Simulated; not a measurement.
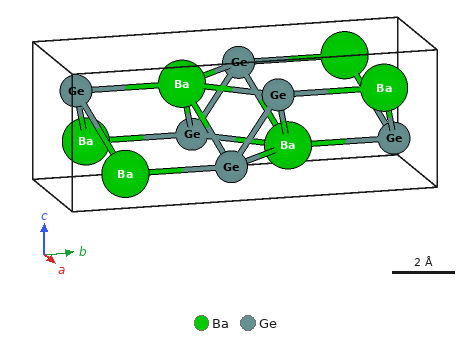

Figure 1. The input geometry (ball-and-stick view of the cell 2 times as large as that of the calculation, set on its symmetry axes, seen slightly off an axis). An atom can appear more than once, as a periodic image. Near neighbours in the periodic cell (some may lie outside the picture): Ba has 7 Ge at 3.40 to 3.56 Å; Ge has 7 Ba at 3.40 to 3.56 Å and 2 Ge at 2.77 Å.

## Single-point calculation of BaGe

The run: single-point calculation of BaGe (Cmcm, 4 atoms in the cell). Method and program: DFT PBE, scalar-relativistic, plane waves, PAW, no spin polarisation.

Figures and captions count atoms from 1; the log counts them from 0 in places.

Input:
```yaml
crystal:
  lattice:
    - [2.3185170704, -6.1267642682, 0.0]
    - [2.3185170704, 6.1267642682, 0.0]
    - [0.0, 0.0, 4.5691492812]
  atoms:
    - { symbol: Ba, position: [0.85475, 0.14525, 0.25] }
    - { symbol: Ba, position: [0.14525, 0.85475, 0.75] }
    - { symbol: Ge, position: [0.564, 0.436, 0.25] }
    - { symbol: Ge, position: [0.436, 0.564, 0.75] }
basis:
  ecutwfc: 420
  ecutrho_ratio: 4
kpoints:
  mp_grid: { grid: [8, 8, 8] }
hamiltonian:
  xc: pbe
scf:
  occupations: { method: gaussian, width: 0.05 }
output:
  forces: true
  stress: true
  eigenvalues: true
```

Hardware: 4 threads of Intel Xeon @ 2.50GHz (Skylake/Cascade Lake), 32 GiB of memory available, shared host.

Launched with:
```bash
dft run input.yaml --threads 4 --pin off --max-ram 9216MiB --backend cpu --events-out ev --progress --plain --runs-dir out
```

The program's output:
```
Engine: dft, x86_64-unknown-linux-gnu
Pseudopotentials: kind: paw
Pseudopotential: Ba, paw, valence charge 10, recommended cutoff 420 eV (normal), Ba.paw
Pseudopotential: Ge, paw, valence charge 14, recommended cutoff 420 eV (normal), Ge.paw
Functional definition: PBE
  parameter kappa = 0.804
  parameter beta = 0.06672455060314922
  exchange = pbe_x(kappa = kappa, mu = beta*pi^2/3)
  correlation = pbe_c(beta = beta)
Crystal: 4 atoms, lattice volume = 129.810 Å³
Basis set: ecut = 420 eV, 2545 PW (Γ), exchange–correlation on 90×90×64 points (8 copies of the dense FFT grid, shifted against one another)
Bands: 29, of which v1, the nominal top of the filled ones, is band 24 counted from 1 (23 counted from 0)
Symmetry: 8 space group operations
Space group: Cmcm (ITA 63), of the structure as read, at distance tolerance 5.1e-5 Å
k-points: 105 of 512
Non-local potential: Ba, projectors of the file, l = 0: 3, l = 1: 2, l = 2: 2, l = 3: 2
Non-local potential: Ge, projectors of the file, l = 0: 2, l = 1: 2, l = 2: 3, l = 3: 1
PAW form: soft (Blöchl's): semilocal exchange-correlation on the pseudo side does not see the compensation charge
PAW one-centre angular grid: Ba, 194 points (default); XC on 64 Gauss nodes
PAW one-centre angular grid: Ge, 590 points (default); XC on 64 Gauss nodes
Initial density: superposition of atomic densities (neutral atoms: chi_scale 0, normalization atom), corrected by the library's trained network
Initial wavefunctions: pseudopotential atomic-orbital guess
Functional: x = pbe(κ = 0.804, μ = 0.2195149727645171), c = pbe(β = 0.06672455060314922)
SCF iter   1: F=—  HF=-20491.293589 eV  |F-HF|=—  |Δ(HF+E_count)|=         —  Δρ=1.28e-3  dr2=3.25e-3  ethr=1.77e-3  ⟨swp⟩=8.2  Hψ=14692  notcnv=0
preconditioner: auto → Kerker (q_TF=auto, 2.311 Å⁻¹)  [metal: Δε(μ)=0.022 eV  Ē_g=10.135 eV  σ=0.050 eV  W_gap=0.24  n_scr=26 (ndim 8)  ℏωp=16.0 eV  f_vac=0.000  D(μ)=2.25/eV (n_scr^D=12)]
SCF iter   2: F=—  HF=-20491.292960 eV  |F-HF|=—  |Δ(HF+E_count)|=   6.28e-4  Δρ=9.10e-4  dr2=2.26e-3  ethr=6.77e-6  ⟨swp⟩=2.0  Hψ=5850  notcnv=0  defer=2
SCF iter   3: F=—  HF=-20491.292946 eV  |F-HF|=—  |Δ(HF+E_count)|=   1.41e-5  Δρ=3.42e-4  dr2=1.27e-4  ethr=4.72e-6  ⟨swp⟩=2.0  Hψ=5284  notcnv=0  defer=2
SCF iter   4: F=—  HF=-20491.292880 eV  |F-HF|=—  |Δ(HF+E_count)|=   6.61e-5  Δρ=1.80e-4  dr2=1.26e-4  ethr=2.65e-7  ⟨swp⟩=2.0  Hψ=5293  notcnv=0  defer=2
SCF iter   5: F=—  HF=-20491.292863 eV  |F-HF|=—  |Δ(HF+E_count)|=   1.67e-5  Δρ=1.06e-4  dr2=4.99e-5  ethr=2.63e-7  ⟨swp⟩=1.0  Hψ=2966  notcnv=0  defer=2
SCF iter   6: F=—  HF=-20491.292888 eV  |F-HF|=—  |Δ(HF+E_count)|=   2.48e-5  Δρ=3.15e-5  dr2=5.27e-6  ethr=1.04e-7  ⟨swp⟩=2.0  Hψ=4132  notcnv=0  defer=2
SCF iter   7: F=—  HF=-20491.292887 eV  |F-HF|=—  |Δ(HF+E_count)|=   1.03e-6  Δρ=8.75e-6  dr2=4.78e-7  ethr=1.10e-8  ⟨swp⟩=2.8  Hψ=5055  notcnv=0  defer=2
SCF iter   8: F=-20491.292887 eV  HF=-20491.292887 eV  |F-HF|=5.31e-8  |Δ(HF+E_count)|=   9.29e-8  Δρ=3.57e-6  dr2=5.75e-8  ethr=2.08e-10  ⟨swp⟩=6.7  Hψ=14642  notcnv=0
SCF 1 converged in 8 iterations: F = -20491.292887 eV  dr2 = 5.75e-8
  greatest PAW one-centre occupation: 0.998 electrons in one spin orbital (limit 2), on the Ge atom at site 3 (counted from 0), in its partial waves of l = 2
```

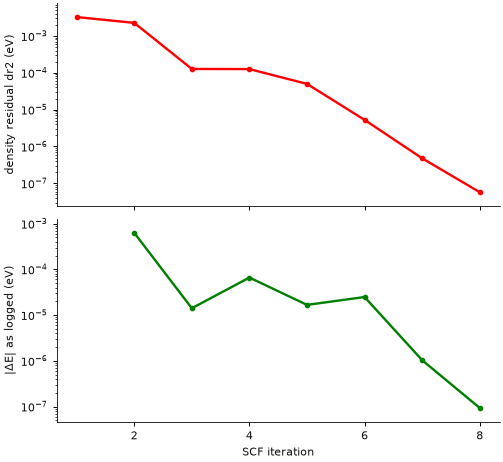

Figure 2. Convergence of the self-consistent field: density residual dr2 and size of the energy change against the SCF iteration. The residual falls at every step.

```
SCF converged after 8 iterations
Free energy (F): -20491.292887 eV
Harris-Foulkes:  -20491.292887 eV  (|F-HF|=5.31e-8)
Internal energy: -20491.290043 eV  (E = F + TS)
E sigma→0 (E₀):  -20491.291465 eV
Entropy (-TS):   -0.002844 eV (-0.711 meV/atom)
Fermi energy:    8.957576 eV
--- Per-component energies (eV) ---
  E_band       = -362.393988
  E_kinetic    = 560.376111
  E_local      = -6038.663672  (includes V_loc(G=0)·N_el)
  E_nonlocal   = 948.162728
  E_hartree    = 2631.089625
  E_xc         = -488.035360
  E_vxc        = -401.519838  (∫ρ·V_xc dr)
  E_paw        = -14488.920422  (= ΣΔE_a)
  E_vpaw       = -692.918459  (= ΣTr[D̂ρ^β])
  E_aug_tail   = 0.000621  (compensation charges beyond the density's cutoff)
  E_ewald      = -3615.299675
  E_smearing   = -0.002844  (= −TS)
  E_closure    = -0.000000  (closes the sum)
  Σ components = -20491.292887   (vs F -20491.292887, Δ=0.00e0)
--- Forces (eV/Å), atoms counted from 1 ---
  atom   1  Ba     0.00000000    -0.33925307     0.00000000
  atom   2  Ba     0.00000000     0.33925307     0.00000000
  atom   3  Ge     0.00000000     0.25351078     0.00000000
  atom   4  Ge     0.00000000    -0.25351078     0.00000000
  max |Σ_I F_I| component: 0.00e0 eV/Å
--- Stress (GPa, compression-positive) ---
        3.797011       0.000000       0.000000
        0.000000       0.065742       0.000000
        0.000000       0.000000      -1.830101
  P = ⅓ Tr σ = 0.6776 GPa (6.776 kbar)
--- Band table (eV; the first three rows and the last of 105) ---
  k-point 0: bands = ["-19.0760", "-18.9723", "-15.0843", "-15.0466", "-15.0268", "-15.0041", "-14.9769", "-14.9626", "-14.9573", "-14.9514", "-14.9423", "-14.9189", "-4.6885", "-4.3630", "-4.3532", "-4.1949", "-4.0528", "-4.0191", "-0.3834", "2.7850", "7.3583", "7.6430", "7.8781", "8.2337", "10.4126", "10.4211", "10.4301", "11.0808", "11.4343"]
  k-point 1: bands = ["-19.0704", "-18.9745", "-15.0855", "-15.0409", "-15.0324", "-15.0034", "-14.9761", "-14.9681", "-14.9529", "-14.9500", "-14.9421", "-14.9198", "-4.6613", "-4.3909", "-4.3514", "-4.1956", "-4.0853", "-4.0669", "-0.2528", "2.7239", "6.7749", "7.7654", "7.8429", "8.8754", "9.9114", "9.9190", "10.6823", "11.0325", "11.0908"]
  k-point 2: bands = ["-19.0550", "-18.9816", "-15.0857", "-15.0453", "-15.0275", "-15.0011", "-14.9777", "-14.9761", "-14.9480", "-14.9453", "-14.9418", "-14.9222", "-4.5866", "-4.4714", "-4.3202", "-4.2385", "-4.2001", "-4.1161", "0.1079", "2.4594", "6.2998", "7.7858", "7.9913", "8.9456", "9.1077", "9.4910", "10.7970", "11.2799", "11.9485"]
  k-point 104: bands = ["-19.0120", "-19.0120", "-15.0730", "-15.0730", "-14.9968", "-14.9968", "-14.9913", "-14.9913", "-14.9426", "-14.9426", "-14.9318", "-14.9318", "-4.7856", "-4.7856", "-4.2440", "-4.2440", "-4.0495", "-4.0495", "1.4300", "1.4300", "6.3906", "6.3906", "8.4198", "8.4198", "9.7663", "9.7663", "10.8442", "10.8442", "11.1966"]
```

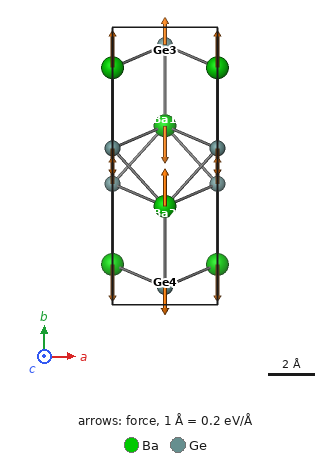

Figure 3. Forces on the atoms as orange arrows (ball-and-stick view of the cell 2 times as large as that of the calculation, set on its symmetry axes, along the c axis; atoms are numbered from 1 in the order of the input). The largest act on Ba1, Ba2 (0.34 eV/Å); Ge3, Ge4 (0.25 eV/Å). The geometry is not a stationary point of this energy.

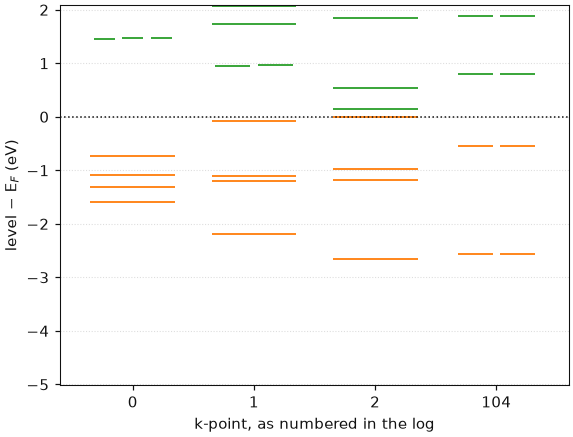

Figure 4. Kohn–Sham levels near the Fermi level (dotted) at the few k-points that the log prints; levels within 0.02 eV of each other stand side by side. The system is metallic on the full mesh.

Summary:

- outcome: converged
- space group (tolerance 0.01 Å): Cmcm (63)
- electrons treated: 48
- free energy: −20491.2929 eV
- Fermi energy: 8.958 eV
- gap on the k-point mesh: none (metallic)
- pressure: 0.68 GPa
- largest force (length of the vector): 0.339 eV/Å
- wall time: 6.4 s (CPU time 24 s)
- peak memory: 0.71 GiB
